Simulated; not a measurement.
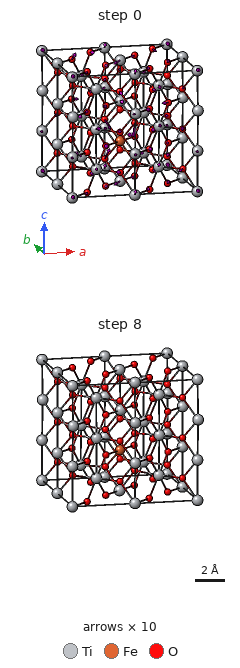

The structure of a defect cell of composition Ti$_{23}$FeO$_{48}$ (cell charge +1) before (top) and after (bottom) a relaxation, at one scale. The purple arrows give the displacements, magnified 10 times.

The picture is a ball-and-stick view of the cell of the calculation, seen slightly off an axis.

The calculation used DFT, PBEsol, PAW, plane waves. (plane-wave cutoff 420 eV; k-point mesh 1 × 1 × 1; mesh shifted by (0.25, 0.25, 0.25); collinear spin; atoms relaxed in a fixed cell; force threshold 0.03 eV/Å; at most 80 steps)

**Summarise the run.**

Over 8 geometry steps the energy falls by 0.838 eV per cell of the calculation. Largest force component: 1.3 eV/Å at the start, 0.02 eV/Å at the end. The atom that moves furthest is an O atom (0.11 Å along [0 1 1]). Largest moves by element: O 0.11 Å, Ti 0.07 Å, Fe 0.01 Å. The cell doesn't change. Among the contacts that change: Fe–O 1.936 → 1.831 Å, Fe–O 1.921 → 1.838 Å, Fe–O 1.901 → 1.819 Å, O–Ti 1.954 → 2.033 Å. Among the angles between lasting bonds that change: Ti–O–Ti 129.8° → 124.0°, Ti–O–Fe 130.2° → 134.9°, Ti–O–Ti 128.2° → 123.6°. The run took 20 s on 1 × NVIDIA GB200 with 8 threads of Arm Neoverse-V2, peak memory 2 GiB.

Limits of the set-up: the cell is charged, on a uniform background, and energies carry no finite-size correction.
